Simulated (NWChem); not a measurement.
**the pair BH2Br···BH2SF: a chain of runs**

Aim: the energy (singlet B2H4SBrF, M06-2X/6-31G*), then a single-point energy (singlet BH2Br, M06-2X/6-31G*), then the energy (singlet BH2SF, M06-2X/6-31G*), then a single-point energy (singlet BH2Br, M06-2X/6-31G*), then the energy (singlet BH2SF, M06-2X/6-31G*) of B2BrFH4S and its partners. 

The calculation is run with NWChem 7.3.0.

### 1 The structure to begin with

The species is B2H4SBrF (9 atoms), meant as a singlet with charge 0. The two molecules were placed rigidly side by side, at 1 times their contact distance; the pair isn't optimised.

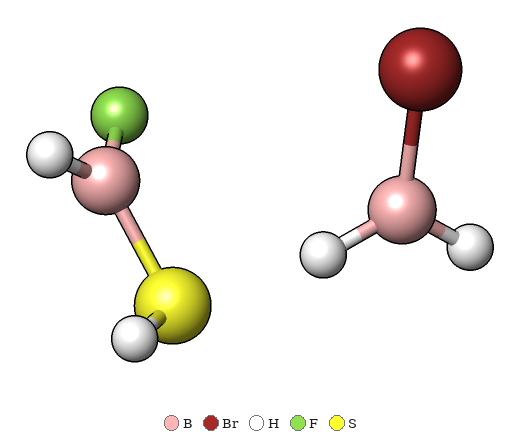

Viewed from a chosen angle; boron pink, bromine red, hydrogen white, fluorine green, sulfur yellow.

### 2 A single-point energy at M06-2X/6-31G(d) (spherical functions) (run 1)

Input file b2brfh4s.nw:

```
start b2brfh4s
title "B2BrFH4S"
memory stack 880 mb heap 220 mb global 1100 mb

geometry units angstroms noautosym nocenter noautoz
   B     -0.167780     0.040080    -0.091820
   Br     1.456220    -0.348320     0.795880
   H     -1.125080    -0.602220     0.196780
   H     -0.163380     0.910470    -0.900820
   F     -2.240250     1.879780     3.866780
   B     -2.702090     0.802340     3.255610
   S     -3.374320     0.996840     1.603370
   H     -2.659510    -0.253230     3.811840
   H     -3.679690    -0.300700     1.451320
end

basis spherical bse
   * library 6-31G*
end

dft
   xc m06-2x
   grid fine
   convergence energy 1e-08
   iterations 100
   mulliken
   print low
end

task dft
```

Run with:

```sh
$ nwchem b2brfh4s.nw > b2brfh4s.out
```

Standard output:

```text
[...]
 d= 0,ls=0.0,diis     1  -3123.8953201340 -3.42D+03  9.69D-03  6.39D-01     2.5
[...]
 d= 0,ls=0.0,diis    10  -3123.9847844654 -3.01D-10  2.45D-07  1.99D-10    20.1
         Total DFT energy =    -3123.984784465385
      One electron energy =    -4936.446177142843
           Coulomb energy =     1650.605518707283
    Exchange-Corr. energy =     -137.154243896027
 Nuclear repulsion energy =      299.010117866204
[...]
      Total Density - Mulliken Population Analysis
     ---------------------------------------------
    Atom       Charge   Shell Charges
 -----------   ------   -------------------------------------------------------
    1 B    5     4.92   2.00  0.60  1.34  0.47  0.47  0.04
    2 Br  35    35.13   2.00  2.00  6.00  2.00  5.99  1.58  3.84  0.37  1.32  6.99  2.88  0.15
    3 H    1     0.99   0.52  0.47
    4 H    1     0.97   0.52  0.45
    5 F    9     9.26   2.00  0.93  3.31  0.99  2.01  0.01
    6 B    5     4.66   2.00  0.56  1.34  0.35  0.31  0.10
    7 S   16    16.18   2.00  2.00  5.97  1.33  3.10  0.53  1.19  0.05
    8 H    1     1.01   0.52  0.49
    9 H    1     0.88   0.50  0.38
[...]
```

It took 21 s on 1 thread of Intel Xeon 6975P-C (Granite Rapids), shared host; peak memory 0.12 GiB.

### 3 BH2Br: the energy at M06-2X/6-31G(d) (spherical functions) (run 2)

Input file bbrh2.nw:

```
start bbrh2
title "BBrH2 energy"
memory stack 880 mb heap 220 mb global 1100 mb

geometry units angstroms noautosym nocenter noautoz
   B     -0.167780     0.040080    -0.091820
   Br     1.456220    -0.348320     0.795880
   H     -1.125080    -0.602220     0.196780
   H     -0.163380     0.910470    -0.900820
end

basis spherical bse
   * library 6-31G*
end

dft
   xc m06-2x
   grid fine
   convergence energy 1e-08
   maxiter 100
   mulliken
   print low
end

task dft energy
```

Run with:

```sh
$ nwchem bbrh2.nw > bbrh2.out
```

Standard output:

```text
[...]
 d= 0,ls=0.0,diis     1  -2599.8869361256 -2.67D+03  1.15D-02  2.20D-01     0.8
[...]
 d= 0,ls=0.0,diis     8  -2599.9178317524 -8.00D-10  4.99D-07  1.60D-10     4.5
         Total DFT energy =    -2599.917831752385
      One electron energy =    -3751.121754288321
           Coulomb energy =     1179.810909697457
    Exchange-Corr. energy =      -96.196345532548
 Nuclear repulsion energy =       67.589358371028
[...]
      Total Density - Mulliken Population Analysis
     ---------------------------------------------
    Atom       Charge   Shell Charges
 -----------   ------   -------------------------------------------------------
    1 B    5     4.93   2.00  0.60  1.34  0.48  0.47  0.04
    2 Br  35    35.13   2.00  2.00  6.00  2.00  5.99  1.58  3.84  0.37  1.32  6.99  2.88  0.15
    3 H    1     0.97   0.52  0.45
    4 H    1     0.97   0.52  0.45
[...]
```

Wall time 5.1 s (1 thread of Intel Xeon 6975P-C (Granite Rapids), shared host); peak memory 0.11 GiB.

### 4 BH2SF: the energy at M06-2X/6-31G(d) (spherical functions) (run 3)

Input file bfh2s.nw:

```
start bfh2s
memory 2200 mb

geometry units bohr noautosym nocenter noautoz
 F  -4.23345895  3.55226937  7.30715518
 B  -5.10621006  1.51620286  6.15221127
 S  -6.37654066  1.88375459  3.02993018
 H  -5.02574553 -0.47853535  7.20333363
 H  -6.95360632 -0.56824065  2.74259732
end

basis spherical bse
 F library 6-31G*
 B library 6-31G*
 S library 6-31G*
 H library 6-31G*
end

dft
 xc m06-2x
 mult 1
 grid fine
 convergence energy 1e-08
 maxiter 100
 mulliken
 noprint "final vectors analysis"
end

task dft energy
```

Run with:

```sh
$ nwchem bfh2s.nw > bfh2s.out
```

Standard output:

```text
[...]
          Wavefunction type:  closed shell.
          No. of atoms     :     5
          No. of electrons :    32
[...]
          Charge           :     0
          Spin multiplicity:     1
[...]
          AO basis - number of functions:    50
[...]
              XC Information
              --------------
                       M06-2X Method XC Functional
                     Hartree-Fock (Exact) Exchange  0.540
                        M06-2X Exchange Functional  1.000
                      M06-2X Correlation Potential  1.000
[...]
 d= 0,ls=0.0,diis     1   -524.0062571996 -6.11D+02  1.56D-02  4.21D-01     0.6
[...]
 d= 0,ls=0.0,diis     8   -524.0659731424 -4.39D-09  1.44D-06  3.03D-09     3.9
         Total DFT energy =     -524.065973142405
      One electron energy =     -895.869893783325
           Coulomb energy =      326.125205650947
    Exchange-Corr. energy =      -40.956737947457
 Nuclear repulsion energy =       86.635452937430
[...]
      Total Density - Mulliken Population Analysis
     ---------------------------------------------
    Atom       Charge   Shell Charges
 -----------   ------   -------------------------------------------------------
    1 F    9     9.26   2.00  0.93  3.31  0.99  2.02  0.01
    2 B    5     4.67   2.00  0.56  1.34  0.35  0.32  0.10
    3 S   16    16.17   2.00  2.00  5.98  1.34  3.10  0.52  1.19  0.05
    4 H    1     1.02   0.52  0.50
    5 H    1     0.88   0.50  0.38
[...]
```

It took 4.5 s on 1 thread of Intel Xeon 6975P-C (Granite Rapids), shared host; peak memory 0.11 GiB.

### 5 BH2Br among ghost functions: the energy at M06-2X/6-31G(d) (spherical functions, with ghost functions) (run 4)

Input file mol.nw:

```
START mol
memory stack 880 mb heap 220 mb global 1100 mb
GEOMETRY units angstroms noautosym nocenter noautoz
   B     -0.167780     0.040080    -0.091820
   Br     1.456220    -0.348320     0.795880
   H     -1.125080    -0.602220     0.196780
   H     -0.163380     0.910470    -0.900820
   bqF     -2.240250     1.879780     3.866780
   bqB     -2.702090     0.802340     3.255610
   bqS     -3.374320     0.996840     1.603370
   bqH     -2.659510    -0.253230     3.811840
   bqH     -3.679690    -0.300700     1.451320
END
BASIS spherical bse
   B library 6-31G*
   Br library 6-31G*
   H library 6-31G*
   bqF library F 6-31G*
   bqB library B 6-31G*
   bqS library S 6-31G*
   bqH library H 6-31G*
END
DFT
   xc m06-2x
   grid fine
   convergence energy 1e-08
   maxiter 100
   mulliken
   noprint "final vectors analysis"
END
TASK dft energy
```

Run with:

```sh
$ nwchem mol.nw > mol.out
```

Standard output:

```text
[...]
          Wavefunction type:  closed shell.
          No. of atoms     :     9
          No. of electrons :    42
[...]
          Charge           :     0
          Spin multiplicity:     1
[...]
          AO basis - number of functions:   100
[...]
              XC Information
              --------------
                       M06-2X Method XC Functional
                     Hartree-Fock (Exact) Exchange  0.540
                        M06-2X Exchange Functional  1.000
                      M06-2X Correlation Potential  1.000
[...]
 d= 0,ls=0.0,diis     1  -2599.8870842429 -2.67D+03  5.75D-03  2.21D-01     2.2
[...]
 d= 0,ls=0.0,diis     8  -2599.9179796971 -8.05D-10  2.51D-07  1.67D-10    14.8
         Total DFT energy =    -2599.917979697123
      One electron energy =    -3751.111535322043
           Coulomb energy =     1179.799797735853
    Exchange-Corr. energy =      -96.195600481960
 Nuclear repulsion energy =       67.589358371028
[...]
      Total Density - Mulliken Population Analysis
     ---------------------------------------------
    Atom       Charge   Shell Charges
 -----------   ------   -------------------------------------------------------
    1 B    5     4.93   2.00  0.60  1.34  0.48  0.47  0.04
    2 Br  35    35.13   2.00  2.00  6.00  2.00  5.99  1.58  3.84  0.37  1.31  6.99  2.88  0.15
    3 H    1     0.97   0.52  0.45
    4 H    1     0.97   0.52  0.45
    5 X    0    -0.00   0.00  0.00  0.00 -0.00 -0.00 -0.00
    6 X    0     0.00  -0.00 -0.00 -0.00  0.00  0.00 -0.00
    7 X    0     0.00  -0.00 -0.00  0.00 -0.00 -0.00  0.00  0.00  0.00
    8 X    0    -0.00  -0.00 -0.00
    9 X    0     0.00  -0.00  0.00
[...]
```

It took 16 s on 1 thread of Intel Xeon 6975P-C (Granite Rapids), shared host; peak memory 0.12 GiB.

### 6 BH2SF among ghost functions: a single-point energy at M06-2X/6-31G(d) (spherical functions, with ghost functions) (run 5)

Input file mol.nw:

```
start mol
title "BFH2S M06-2X"
memory total 2200 mb
geometry units angstrom noautosym nocenter noautoz
  F    -2.240250    1.879780    3.866780
  B    -2.702090    0.802340    3.255610
  S    -3.374320    0.996840    1.603370
  H    -2.659510   -0.253230    3.811840
  H    -3.679690   -0.300700    1.451320
  bqB     -0.167780     0.040080    -0.091820
  bqBr     1.456220    -0.348320     0.795880
  bqH     -1.125080    -0.602220     0.196780
  bqH     -0.163380     0.910470    -0.900820
end
basis spherical bse
  F library 6-31G*
  B library 6-31G*
  S library 6-31G*
  H library 6-31G*
  bqB library B 6-31G*
  bqBr library Br 6-31G*
  bqH library H 6-31G*
end
dft
  xc m06-2x
  grid fine
  convergence energy 1e-08
  iterations 100
  mulliken
  print low
end
task dft
```

Run with:

```sh
$ nwchem mol.nw > mol.out
```

Standard output:

```text
[...]
 d= 0,ls=0.0,diis     1   -524.0065480998 -6.11D+02  7.80D-03  4.22D-01     2.1
[...]
 d= 0,ls=0.0,diis     8   -524.0662393397 -4.42D-09  7.23D-07  3.05D-09    14.4
         Total DFT energy =     -524.066239339745
      One electron energy =     -895.856290477508
           Coulomb energy =      326.109908871319
    Exchange-Corr. energy =      -40.955316823625
 Nuclear repulsion energy =       86.635459090069
[...]
      Total Density - Mulliken Population Analysis
     ---------------------------------------------
    Atom       Charge   Shell Charges
 -----------   ------   -------------------------------------------------------
    1 F    9     9.26   2.00  0.93  3.31  0.99  2.02  0.01
    2 B    5     4.66   2.00  0.56  1.34  0.35  0.31  0.10
    3 S   16    16.17   2.00  2.00  5.97  1.34  3.10  0.52  1.19  0.05
    4 H    1     1.02   0.52  0.50
    5 H    1     0.88   0.50  0.38
    6 X    0    -0.00  -0.00 -0.00  0.00 -0.00  0.00 -0.00
    7 X    0     0.00  -0.00 -0.00 -0.00 -0.00  0.00 -0.00 -0.00  0.00  0.00 -0.00 -0.00  0.00
    8 X    0     0.00  -0.00  0.00
    9 X    0     0.00  -0.00  0.00
[...]
```

Run time: 15 s. Hardware: 1 thread of Intel Xeon 6975P-C (Granite Rapids), shared host; peak memory 0.12 GiB.

### 7 Outcome

| quantity | value |
| --- | --- |
| run 1, M06-2X/6-31G*: total energy | -3123.98478 Eh |
| BH2Br: total energy | -2599.91783 Eh |
| BH2SF: total energy | -524.06597 Eh |
| BH2SF: dipole moment | 1.57 D |
| BH2Br among ghost functions: total energy | -2599.91798 Eh |
| BH2Br among ghost functions: dipole moment | 0.82 D |
| BH2SF among ghost functions: total energy | -524.06624 Eh |
| interaction energy of the rigid parts BH2Br and BH2SF (parts in their own basis; closest atoms 2.86 Å apart) | -0.027 eV |
| interaction energy of the rigid parts BH2Br and BH2SF (parts in the whole basis, counterpoise; closest atoms 2.86 Å apart) | -0.015 eV |

**Reading.** The interaction energy of the rigid parts BH2Br and BH2SF (parts in their own basis; closest atoms 2.86 Å apart) is −0.03 eV (−0.6 kcal/mol): the parts attract. Without counterpoise this holds the superposition error of the basis. The interaction energy of the rigid parts BH2Br and BH2SF (parts in the whole basis, counterpoise; closest atoms 2.86 Å apart) is −0.02 eV (−0.4 kcal/mol). The basis-set superposition error is 1.1 kJ/mol. Mulliken charges (BH2Br) run from -0.13 on Br2 to +0.07 on B1. Mulliken charges (BH2SF) run from -0.26 on F1 to +0.33 on B2.
